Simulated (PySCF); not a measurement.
# C₇H₉F: runs on many settings, part 2 of 2

PySCF 2.14.0. Atoms count from 0. Earlier steps stand in the parts before.

### Step 4. Indirect couplings: B97-2/6-31G

What the job is given:

```
{"job": {"kind": "j", "xc": "B97-2", "basis": "6-31G"}, "charge": 0, "multiplicity": 1}
C      2.302953     0.111224     0.587325
C      0.902384     0.131224     0.082380
C      0.115661     1.185683    -0.111581
F      0.464219     2.473047     0.089504
C     -1.245763     0.842191    -0.574509
C     -2.027426    -0.006676     0.395133
C     -1.223372    -0.662598    -0.683079
C      0.171527    -1.132330    -0.302171
H      2.961504    -0.366976    -0.137784
H      2.653060     1.123861     0.770051
H      2.363389    -0.455941     1.516320
H     -1.754582     1.503636    -1.258471
H     -1.674190    -0.070237     1.413261
H     -3.102299    -0.013686     0.298126
H     -1.735119    -1.185955    -1.476572
H      0.670455    -1.619742    -1.143809
H      0.150600    -1.844696     0.525969
```

With the program's defaults for keys left out, this is: B97-2/6-31G indirect spin-spin coupling, non-relativistic, gas phase.

The program printed:

```text
coarse grid: 14272 points
cycle   1  E = -371.7367659165  dE =  1.380e+00  |g| = 5.356e-01  |ddm| = 3.963e+00
cycle   2  E = -371.7011437571  dE =  3.562e-02  |g| = 7.058e-01  |ddm| = 1.293e+00
cycle   3  E = -371.7980932352  dE = -9.695e-02  |g| = 8.388e-02  |ddm| = 7.267e-01
cycle   4  E = -371.7998208953  dE = -1.728e-03  |g| = 2.846e-02  |ddm| = 1.442e-01
cycle   5  E = -371.8000014965  dE = -1.806e-04  |g| = 1.309e-02  |ddm| = 4.375e-02
cycle   6  E = -371.8000418002  dE = -4.030e-05  |g| = 1.482e-03  |ddm| = 1.783e-02
cycle   7  E = -371.8000422805  dE = -4.803e-07  |g| = 5.622e-04  |ddm| = 2.924e-03
final grid: 138408 points
cycle   8  E = -371.7407482577  dE = -2.917e-05  |g| = 2.941e-03  |ddm| = 3.007e-02
cycle   9  E = -371.7407478312  dE =  4.265e-07  |g| = 3.432e-03  |ddm| = 6.508e-03
cycle  10  E = -371.7407501354  dE = -2.304e-06  |g| = 3.846e-04  |ddm| = 3.434e-03
cycle  11  E = -371.7407501652  dE = -2.978e-08  |g| = 9.878e-05  |ddm| = 6.135e-04
cycle  12  E = -371.7407501674  dE = -2.197e-09  |g| = 3.144e-05  |ddm| = 1.758e-04
cycle  13  E = -371.7407501676  dE = -2.293e-10  |g| = 9.918e-06  |ddm| = 4.731e-05
converged SCF energy = -371.7407501676

Indirect spin-spin couplings (Hz)
  i      j    bonds     total        FC       PSO       DSO        SD
  0 C    1 C    1     51.534    52.203    -0.924     0.255         -
  0 C    2 C    2     -1.955    -1.719    -0.238     0.001         -
  0 C    3 F    3     -2.388    -1.076    -1.309     0.000    -0.003
  0 C    4 C    3      2.848     2.900     0.016    -0.069         -
  0 C    5 C    4     -1.102    -1.078     0.027    -0.051         -
  0 C    6 C    3      3.775     3.854    -0.018    -0.061         -
  0 C    7 C    2      1.464     1.598    -0.138     0.003         -
  0 C    8 H    1    139.681   137.776     1.117     0.788         -
  0 C    9 H    1    139.383   137.529     1.044     0.810         -
  0 C   10 H    1    138.614   136.695     1.128     0.790         -
  0 C   12 H    5      0.281     0.282     0.042    -0.044         -
  0 C   13 H    5      0.171     0.333     0.141    -0.302         -
  0 C   14 H    4      0.291     0.464     0.146    -0.319         -
  0 C   15 H    3      1.610     1.611     0.029    -0.030         -
  0 C   16 H    3      1.494     1.471     0.023     0.001         -
  1 C    2 C    1     99.061   105.979    -7.283     0.365         -
  1 C    3 F    2     16.665    28.957   -21.217    -0.074     8.999
  1 C    4 C    2      7.246     7.383    -0.178     0.041         -
  1 C    5 C    3      4.714     4.677     0.031     0.007         -
  1 C    6 C    2     -0.602    -0.476    -0.191     0.065         -
  1 C    7 C    1     51.913    52.605    -0.987     0.295         -
  1 C    8 H    2     -8.875    -8.924     0.027     0.022         -
  1 C    9 H    2     -5.073    -4.926    -0.169     0.022         -
  1 C   10 H    2     -9.845    -9.920     0.048     0.027         -
  1 C   11 H    3      4.186     4.476     0.127    -0.417         -
  1 C   12 H    4     -0.621    -0.754    -0.093     0.226         -
  1 C   13 H    4      0.298     0.540     0.139    -0.381         -
  1 C   14 H    3      3.587     3.869     0.079    -0.361         -
  1 C   15 H    2     -8.644    -8.673    -0.044     0.073         -
  1 C   16 H    2     -7.321    -7.425     0.032     0.072         -
  2 C    3 F    1   -254.346  -255.295    -2.345     1.256     2.037
  2 C    4 C    1     76.961    78.024    -1.422     0.359         -
  2 C    5 C    2     -5.408    -5.324    -0.134     0.050         -
  2 C    6 C    2      4.131     4.067    -0.018     0.083         -
  2 C    7 C    2      8.214     8.001     0.150     0.063         -
  2 C    8 H    3      7.983     8.147     0.084    -0.248         -
  2 C    9 H    3      3.547     3.808    -0.418     0.157         -
  2 C   10 H    3      8.650     8.807     0.076    -0.233         -
  2 C   11 H    2     -4.999    -4.863    -0.128    -0.008         -
  2 C   12 H    3      5.128     4.952    -0.122     0.298         -
  2 C   13 H    3      2.750     2.952     0.137    -0.338         -
  2 C   14 H    3      2.680     2.888     0.130    -0.338         -
  2 C   15 H    3      8.721     8.881     0.043    -0.203         -
  2 C   16 H    3      7.910     8.094     0.069    -0.252         -
  3 F    4 C    2     24.160    26.703    -3.660     0.035     1.082
  3 F    5 C    3     -5.519    -5.037    -0.589    -0.172     0.279
  3 F    6 C    3      3.884     5.310    -1.452    -0.299     0.325
  3 F    7 C    3      0.578     3.206    -2.757    -0.310     0.440
  3 F    8 H    4      5.467     6.910    -0.289    -0.854    -0.299
  3 F    9 H    4      1.594     1.650    -0.804     1.093    -0.345
  3 F   10 H    4      5.457     6.721    -0.185    -0.828    -0.251
  3 F   11 H    3     -2.031    -1.991     0.256    -0.050    -0.246
  3 F   12 H    4      1.842     1.867     0.522    -0.284    -0.263
  3 F   13 H    4     -0.770    -0.146     0.375    -1.053     0.054
  3 F   14 H    4     -1.142    -0.049     0.176    -1.402     0.134
  3 F   15 H    4      7.454     8.797     0.018    -1.223    -0.137
  3 F   16 H    4      5.183     6.553     0.082    -1.310    -0.142
  4 C    5 C    1     18.634    18.845    -0.468     0.256         -
  4 C    6 C    1     17.348    17.658    -0.594     0.284         -
  4 C    7 C    2      0.517     0.635    -0.152     0.034         -
  4 C    8 H    4     -1.772    -1.618     0.109    -0.263         -
  4 C    9 H    4     -0.574    -0.417     0.093    -0.251         -
  4 C   10 H    4     -1.674    -1.516     0.105    -0.263         -
  4 C   11 H    1    166.668   164.764     0.665     1.239         -
  4 C   12 H    2     -2.366    -2.354     0.138    -0.150         -
  4 C   13 H    2     -2.205    -2.210     0.175    -0.170         -
  4 C   14 H    2     -1.569    -1.509     0.148    -0.207         -
  4 C   15 H    3     -1.857    -1.684     0.080    -0.252         -
  4 C   16 H    3      2.254     2.487     0.103    -0.335         -
  5 C    6 C    1     19.418    19.945    -0.775     0.248         -
  5 C    7 C    2     -2.081    -2.014    -0.075     0.008         -
  5 C    8 H    5      2.581     2.734     0.116    -0.270         -
  5 C   10 H    5      3.076     3.131     0.050    -0.104         -
  5 C   11 H    2     -1.952    -1.912     0.219    -0.258         -
  5 C   12 H    1    166.567   164.896     0.636     1.036         -
  5 C   13 H    1    160.104   158.366     0.785     0.953         -
  5 C   14 H    2     -1.729    -1.601     0.136    -0.265         -
  5 C   15 H    3      4.691     4.962     0.173    -0.443         -
  5 C   16 H    3      3.743     3.740    -0.038     0.041         -
  6 C    7 C    1     51.634    51.559    -0.198     0.273         -
  6 C    9 H    4      0.326     0.488     0.135    -0.296         -
  6 C   11 H    2     -2.110    -2.036     0.178    -0.252         -
  6 C   12 H    2     -2.425    -2.353     0.110    -0.181         -
  6 C   13 H    2     -1.865    -1.783     0.123    -0.205         -
  6 C   14 H    1    166.528   164.705     0.651     1.172         -
  6 C   15 H    2     -4.386    -4.491     0.099     0.006         -
  6 C   16 H    2     -2.832    -2.939     0.111    -0.003         -
  7 C    8 H    3      2.126     2.099    -0.019     0.047         -
  7 C    9 H    3      6.900     7.145     0.129    -0.374         -
  7 C   10 H    3      1.646     1.635    -0.017     0.028         -
  7 C   11 H    3      1.715     1.955     0.174    -0.414         -
  7 C   12 H    3      4.909     4.814    -0.047     0.142         -
  7 C   13 H    3      3.006     3.250     0.162    -0.406         -
  7 C   14 H    2      0.062     0.099     0.117    -0.154         -
  7 C   15 H    1    145.439   143.541     0.834     1.065         -
  7 C   16 H    1    147.243   145.365     0.796     1.081         -
  8 H    9 H    2    -15.885   -14.536     0.987    -2.336         -
  8 H   10 H    2    -19.440   -18.280     1.129    -2.289         -
  8 H   11 H    5      1.101     1.777     0.429    -1.105         -
  8 H   12 H    6     -0.704    -0.236     0.381    -0.849         -
  8 H   13 H    6     -0.246     0.421     0.502    -1.169         -
  8 H   14 H    5     -0.403     0.077     0.377    -0.858         -
  8 H   15 H    4     -1.421    -1.908    -0.506     0.993         -
  8 H   16 H    4     -1.740    -1.503     0.142    -0.380         -
  9 H   10 H    2    -16.290   -14.963     0.989    -2.317         -
  9 H   11 H    5     -0.642     0.054     0.406    -1.102         -
  9 H   12 H    6     -0.253    -0.024     0.155    -0.384         -
  9 H   13 H    6     -0.659    -0.009     0.458    -1.108         -
  9 H   14 H    5     -0.355     0.399     0.564    -1.319         -
  9 H   15 H    4     -1.257    -0.433     0.534    -1.358         -
  9 H   16 H    4     -1.148    -0.314     0.560    -1.395         -
 10 H   14 H    5     -0.732    -0.095     0.512    -1.150         -
 10 H   15 H    4     -2.363    -1.961     0.246    -0.648         -
 10 H   16 H    4     -1.130    -1.649    -0.516     1.035         -
 11 H   12 H    3      1.378     2.833     0.960    -2.415         -
 11 H   13 H    3      7.085     7.198     0.116    -0.230         -
 11 H   14 H    3      6.264     6.555     0.232    -0.523         -
 11 H   16 H    4      2.175     3.354     0.866    -2.045         -
 12 H   13 H    2     -9.536    -8.003     1.086    -2.619         -
 12 H   14 H    3      2.245     3.802     0.963    -2.520         -
 12 H   15 H    4     -1.645    -0.732     0.695    -1.609         -
 13 H   14 H    3      7.847     8.009     0.068    -0.230         -
 13 H   15 H    4     -1.555    -0.583     0.725    -1.697         -
 13 H   16 H    4     -1.487    -0.750     0.403    -1.140         -
 14 H   15 H    3      7.724     7.687    -0.130     0.167         -
 14 H   16 H    3      0.121     0.986     0.477    -1.342         -
 15 H   16 H    2    -18.763   -17.983     0.970    -1.750         -
```

It took 17 s on 1 thread of Intel Xeon Platinum 8488C, shared host; peak memory 0.59 GiB.

The basis is not made for couplings: without tight functions at the nuclei these values are rough.

A choice of the couplings up to four bonds, sorted by the number of bonds, with means over like pairs; isotopes 13C, 19F, 1H:

```
   pair  bonds  J (Hz)  Fermi contact (Hz)  dihedral (°)
  C2–F3      1  -254.3              -255.3             –
 C4–H11      1   166.7               164.8             –
 C5–H12      1   166.6               164.9             –
 C6–H14      1   166.5               164.7             –
 C5–H13      1   160.1               158.4             –
 C7–H16      1   147.2               145.4             –
 C7–H15      1   145.4               143.5             –
  C0–H8      1   139.2               137.3             –
  C1–C2      1    99.1               106.0             –
  F3–C4      2    24.2                26.7             –
H15–H16      2   -18.8               -18.0             –
  H8–H9      2   -17.2               -15.9             –
  C1–F3      2    16.7                29.0             –
H12–H13      2    -9.5                -8.0             –
 C1–H15      2    -8.6                -8.7             –
  C2–C7      2     8.2                 8.0             –
  C1–H8      2    -7.9                -7.9             –
 C1–H16      2    -7.3                -7.4             –
 C2–H15      3     8.7                 8.9           116
 C2–H16      3     7.9                 8.1          -124
H13–H14      3     7.8                 8.0            -5
H14–H15      3     7.7                 7.7            26
H11–H13      3     7.1                 7.2             7
  C2–H8      3     6.7                 6.9             –
H11–H14      3     6.3                 6.6             0
  F3–C5      3    -5.5                -5.0          -118
 C2–H12      3     5.1                 5.0            16
 F3–H15      4     7.5                 8.8             –
 F3–H16      4     5.2                 6.6             –
  F3–H8      4     4.2                 5.1             –
H11–H16      4     2.2                 3.4             –
 F3–H12      4     1.8                 1.9             –
 H8–H15      4    -1.7                -1.4             –
H12–H15      4    -1.6                -0.7             –
H13–H15      4    -1.6                -0.6             –
H13–H16      4    -1.5                -0.8             –
```

The spin-dipole term was solved for some atoms only; pairs without it lack that part.

Shifts (OLYP/pcSseg-1, unscaled) and these couplings together give the proton spectrum at 300 MHz below.

1H NMR δ 2.62 (m, 1H), 2.28 (d of d of sext, J = 18.8, 5.2, 1.5 Hz, 1H), 1.83 (m, 1H), 1.65 (dt, J = 4.2, 1.5 Hz, 3H), 1.59 (m, 1H), 0.86 (m, 1H), 0.04 (m, 1H).

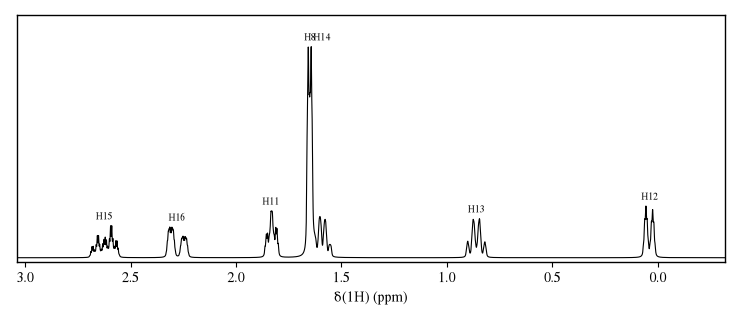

Simulated proton spectrum at 300 MHz, by exact diagonalisation of each spin system; lines 1.2 Hz wide, exchangeable protons uncoupled.

### Step 5. NMR shieldings: revPBE/def2-SVP

The job, as its differences from that of step 4:

```diff
@@ -1,2 +1,2 @@
-{"job": {"kind": "j", "xc": "B97-2", "basis": "6-31G"}, "charge": 0, "multiplicity": 1}
+{"job": {"kind": "nmr", "xc": "revPBE", "basis": "def2-SVP", "pop": true}, "charge": 0, "multiplicity": 1}
 C      2.302953     0.111224     0.587325
```

Method: GIAO revPBE/def2-SVP NMR shielding, non-relativistic, gas phase.

The program printed:

```text
coarse grid: 14272 points
cycle   1  E = -371.4116124334  dE =  9.713e-01  |g| = 6.198e-01  |ddm| = 4.570e+00
cycle   2  E = -371.2881833040  dE =  1.234e-01  |g| = 9.646e-01  |ddm| = 2.001e+00
cycle   3  E = -371.4960813340  dE = -2.079e-01  |g| = 1.936e-01  |ddm| = 1.263e+00
cycle   4  E = -371.5051276491  dE = -9.046e-03  |g| = 7.153e-02  |ddm| = 3.169e-01
cycle   5  E = -371.5063600479  dE = -1.232e-03  |g| = 1.999e-02  |ddm| = 1.012e-01
cycle   6  E = -371.5064393092  dE = -7.926e-05  |g| = 6.343e-03  |ddm| = 3.182e-02
cycle   7  E = -371.5064475267  dE = -8.218e-06  |g| = 1.694e-03  |ddm| = 1.096e-02
final grid: 138408 points
cycle   8  E = -371.5724370529  dE = -3.807e-05  |g| = 1.506e-02  |ddm| = 6.784e-02
cycle   9  E = -371.5723274692  dE =  1.096e-04  |g| = 2.677e-02  |ddm| = 5.083e-02
cycle  10  E = -371.5724909369  dE = -1.635e-04  |g| = 3.928e-03  |ddm| = 3.603e-02
cycle  11  E = -371.5724941051  dE = -3.168e-06  |g| = 8.101e-04  |ddm| = 5.554e-03
cycle  12  E = -371.5724942491  dE = -1.439e-07  |g| = 3.433e-04  |ddm| = 1.318e-03
cycle  13  E = -371.5724942793  dE = -3.019e-08  |g| = 4.318e-05  |ddm| = 4.047e-04
cycle  14  E = -371.5724942796  dE = -3.696e-10  |g| = 1.932e-05  |ddm| = 8.387e-05
converged SCF energy = -371.5724942796

GIAO shielding tensors (ppm)
atom      isotropic    diamagn.    paramagn.     s11        s22        s33       span
  0 C      178.988     246.378     -67.390    163.642    181.624    191.700     28.058
  1 C       86.333     260.740    -174.408      9.289     89.509    160.201    150.912
  2 C       33.871     252.418    -218.546    -32.313     63.285     70.642    102.956
  3 F      300.750     471.321    -170.571    192.084    283.773    426.392    234.308
  4 C      166.862     253.492     -86.630    126.129    159.430    215.027     88.898
  5 C      172.707     253.831     -81.124    146.386    163.404    208.331     61.945
  6 C      175.962     252.427     -76.465    142.534    168.646    216.705     74.171
  7 C      154.453     250.410     -95.957    139.517    150.776    173.065     33.547
  8 H       30.564      28.633       1.931     26.338     28.575     36.781     10.443
  9 H       29.788      29.741       0.047     25.189     29.477     34.698      9.510
 10 H       30.744      29.658       1.086     26.124     28.782     37.326     11.203
 11 H       30.193      31.767      -1.574     24.586     27.277     38.716     14.129
 12 H       31.892      34.031      -2.139     26.221     30.829     38.625     12.404
 13 H       31.094      29.647       1.447     25.766     27.420     40.095     14.329
 14 H       30.407      31.344      -0.936     24.132     27.601     39.489     15.358
 15 H       29.424      30.948      -1.524     25.126     27.915     35.231     10.105
 16 H       29.690      31.547      -1.857     25.579     28.626     34.864      9.284
```

Run time: 27 s. Hardware: 1 thread of Intel Xeon Platinum 8488C, shared host; peak memory 0.66 GiB.

Key values: δ C2 158.1, C1 105.6, C7 37.5, C4 25.1, H15 2.39, H16 2.13 ppm.

### Step 6. NMR shieldings: PBE0/pcSseg-0

The job, as its differences from that of step 5:

```diff
@@ -1,2 +1,2 @@
-{"job": {"kind": "nmr", "xc": "revPBE", "basis": "def2-SVP", "pop": true}, "charge": 0, "multiplicity": 1}
+{"job": {"kind": "nmr", "xc": "PBE0", "basis": "pcSseg-0", "pop": true}, "charge": 0, "multiplicity": 1}
 C      2.302953     0.111224     0.587325
```

With the program's defaults for keys left out, this is: GIAO PBE0/pcSseg-0 NMR shielding, non-relativistic, gas phase.

The program printed:

```text
coarse grid: 14272 points
cycle   1  E = -370.7072492482  dE =  1.304e+00  |g| = 4.261e-01  |ddm| = 4.476e+00
cycle   2  E = -370.6839673229  dE =  2.328e-02  |g| = 5.719e-01  |ddm| = 1.180e+00
cycle   3  E = -370.7466028762  dE = -6.264e-02  |g| = 6.489e-02  |ddm| = 6.397e-01
cycle   4  E = -370.7474349189  dE = -8.320e-04  |g| = 3.647e-02  |ddm| = 1.451e-01
cycle   5  E = -370.7477393280  dE = -3.044e-04  |g| = 1.002e-02  |ddm| = 5.532e-02
cycle   6  E = -370.7477614353  dE = -2.211e-05  |g| = 1.418e-03  |ddm| = 1.688e-02
cycle   7  E = -370.7477618649  dE = -4.296e-07  |g| = 4.806e-04  |ddm| = 3.148e-03
final grid: 138408 points
cycle   8  E = -370.6916242179  dE = -2.637e-05  |g| = 5.280e-03  |ddm| = 3.713e-02
cycle   9  E = -370.6916238077  dE =  4.102e-07  |g| = 5.537e-03  |ddm| = 1.464e-02
cycle  10  E = -370.6916313792  dE = -7.572e-06  |g| = 8.772e-04  |ddm| = 8.607e-03
cycle  11  E = -370.6916315128  dE = -1.336e-07  |g| = 1.603e-04  |ddm| = 1.196e-03
cycle  12  E = -370.6916315177  dE = -4.854e-09  |g| = 8.589e-05  |ddm| = 3.411e-04
cycle  13  E = -370.6916315194  dE = -1.724e-09  |g| = 1.316e-05  |ddm| = 1.234e-04
cycle  14  E = -370.6916315194  dE = -3.706e-11  |g| = 4.315e-06  |ddm| = 2.129e-05
converged SCF energy = -370.6916315194

GIAO shielding tensors (ppm)
atom      isotropic    diamagn.    paramagn.     s11        s22        s33       span
  0 C      179.507     237.973     -58.466    160.929    181.977    195.614     34.685
  1 C       76.764     264.807    -188.043    -19.766     85.217    164.840    184.606
  2 C       16.205     248.199    -231.994    -68.740     52.907     64.446    133.186
  3 F      305.602     466.736    -161.135    173.100    278.127    465.577    292.477
  4 C      170.183     256.913     -86.731    124.302    162.994    223.252     98.949
  5 C      175.653     252.912     -77.260    144.071    169.778    213.109     69.038
  6 C      181.026     252.155     -71.129    141.903    177.068    224.107     82.204
  7 C      155.666     239.883     -84.218    137.572    152.706    176.719     39.147
  8 H       31.646      26.767       4.879     26.750     29.558     38.630     11.880
  9 H       30.952      26.875       4.077     25.760     30.616     36.480     10.720
 10 H       31.848      26.324       5.524     26.590     29.779     39.176     12.586
 11 H       31.500      32.874      -1.374     25.319     28.430     40.750     15.430
 12 H       32.913      28.364       4.549     27.225     31.601     39.914     12.689
 13 H       31.963      33.937      -1.974     26.781     27.749     41.359     14.578
 14 H       31.681      32.846      -1.165     24.886     28.487     41.669     16.783
 15 H       30.755      30.281       0.474     25.623     29.299     37.344     11.720
 16 H       31.033      28.864       2.170     26.329     29.644     37.127     10.797
```

It took 9.8 s on 1 thread of Intel Xeon Platinum 8488C, shared host; peak memory 0.57 GiB.

This run: δ C2 179.6, C1 119.1, C7 40.2, C4 25.6, H15 2.54, H16 2.26 ppm.

### Step 7. Comparing the runs: NMR shifts

Shifts (ppm) of some atoms, chosen among heavy atoms and hydrogens apart, with basis size and wall time:

```
            run     C2     C1    C7    C0   H13    H12      F3  functions   time
  OLYP/pcSseg-1  164.7  108.7  41.2  13.9  0.86   0.04  -137.5        181   43 s
     PBE0/3-21G  148.5  100.6  35.1  14.2  1.39   0.68  -131.6         90  7.8 s
revPBE/def2-SVP  158.1  105.6  37.5  12.9  0.72  -0.07  -120.2        157   27 s
  PBE0/pcSseg-0  179.6  119.1  40.2  16.3  1.33   0.38  -133.9         90  9.8 s
```

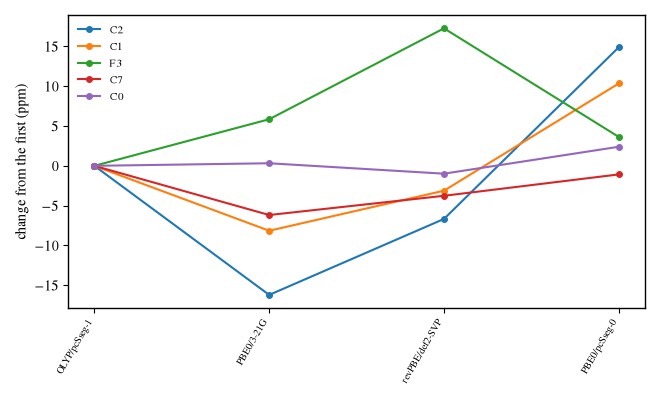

How five of the tabulated atoms move from run to run.

### Step 8. Results

What follows sums up all 2 parts.

| quantity | value |
| --- | --- |
| 13C shifts against TMS (OLYP/pcSseg-1) | 164.7, 108.7, 41.2, 25.8, 19.6, 16.3, 13.9 ppm |
| 1H shifts against TMS (OLYP/pcSseg-1, means over atoms taken as alike) | 2.62, 2.28, 1.83, 1.65, 1.59, 0.86, 0.04 ppm |
| 19F shifts against CFCl3 (OLYP/pcSseg-1) | -137.5 ppm |
| largest coupling of the table (B97-2/6-31G) | 1J(C,F) C2–F3, -254.3 Hz |
| range of the shift of C2 | 148.5 to 179.6 ppm |

What this shows: Single values in the summary come from the first run of each kind that ended normally (OLYP/pcSseg-1; B97-2/6-31G), which need not be the best level. At OLYP/pcSseg-1: The largest span, 234 ppm, is at F3, where the paramagnetic term is -190 ppm. In the run at B97-2/6-31G, the largest coupling of the table is C2–F3, -254.3 Hz, of which the Fermi-contact term gives -255.3 Hz. Couplings across rotatable bonds belong to this one conformer; where others are populated, the observed values are averages. In ppm, C2 moves most: its shift spreads over 31.1 ppm, from 148.5 (PBE0/3-21G) to 179.6 (PBE0/pcSseg-0). Couplings from bases without tight functions are rough.
